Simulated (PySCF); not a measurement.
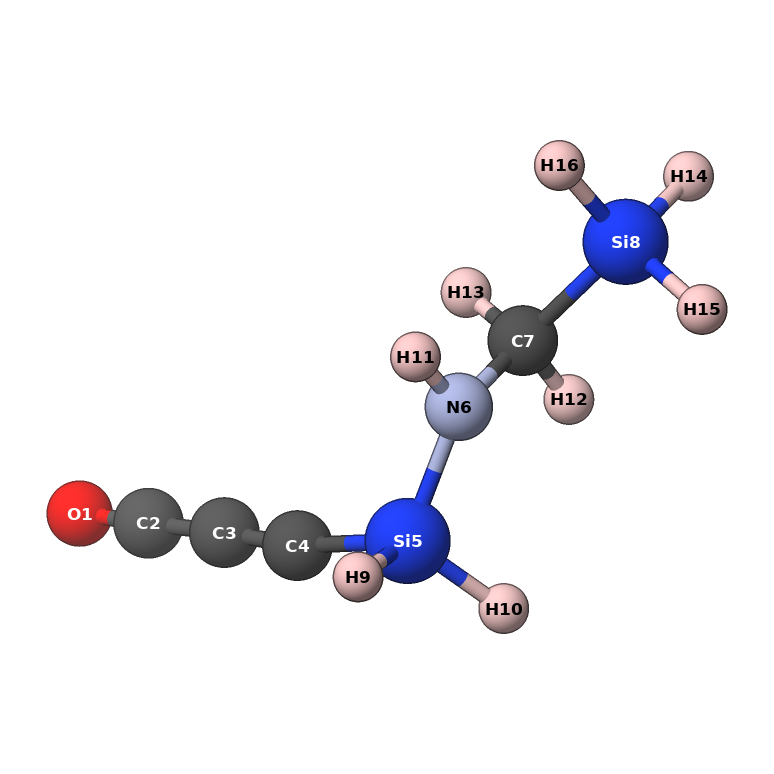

Charge 0, doublet. The computed structure is the end point of a GFN2-xTB optimisation. No frequency run is at hand to confirm it as a minimum. Level of theory: UKS B3LYP, pcH-1 on C H N O Si, non-relativistic (PySCF 2.14.0).

Give the isotropic hyperfine couplings (Fermi-contact term alone) of O1, C2, C3, C4, Si5, N6, C7, Si8, H9, H10, H11, H12, H13, H14, H15, H16.

```json
{"atom": "O1", "isotope": "17O", "a_iso (MHz)": "−17.7"}
{"atom": "C2", "isotope": "13C", "a_iso (MHz)": "14.7"}
{"atom": "C3", "isotope": "13C", "a_iso (MHz)": "−47.0"}
{"atom": "C4", "isotope": "13C", "a_iso (MHz)": "43.3"}
{"atom": "Si5", "isotope": "29Si", "a_iso (MHz)": "15.8"}
{"atom": "N6", "isotope": "14N", "a_iso (MHz)": "9.0"}
{"atom": "C7", "isotope": "13C", "a_iso (MHz)": "−0.2"}
{"atom": "Si8", "isotope": "29Si", "a_iso (MHz)": "−1.1"}
{"atom": "H9", "isotope": "1H", "a_iso (MHz)": "10.9"}
{"atom": "H10", "isotope": "1H", "a_iso (MHz)": "−3.5"}
{"atom": "H11", "isotope": "1H", "a_iso (MHz)": "−1.7"}
{"atom": "H12", "isotope": "1H", "a_iso (MHz)": "0.0"}
{"atom": "H13", "isotope": "1H", "a_iso (MHz)": "0.6"}
{"atom": "H14", "isotope": "1H", "a_iso (MHz)": "1.6"}
{"atom": "H15", "isotope": "1H", "a_iso (MHz)": "0.0"}
{"atom": "H16", "isotope": "1H", "a_iso (MHz)": "0.1"}
```

The run warned: orbitally degenerate or nearly so: second-order g, spin-orbit hyperfine and D do not apply.

The geometry is semi-empirical. Around Si such bond lengths and angles can be off by a tenth of an ångström or more and by several degrees, and values that hang on the shape move with them.

Timing: the PySCF run behind this (16 atoms in its input) took 2.3 min (wall time) on one thread of Arm Neoverse V1, with a peak memory of 1 GiB. The host was shared with other jobs, which can slow a run.
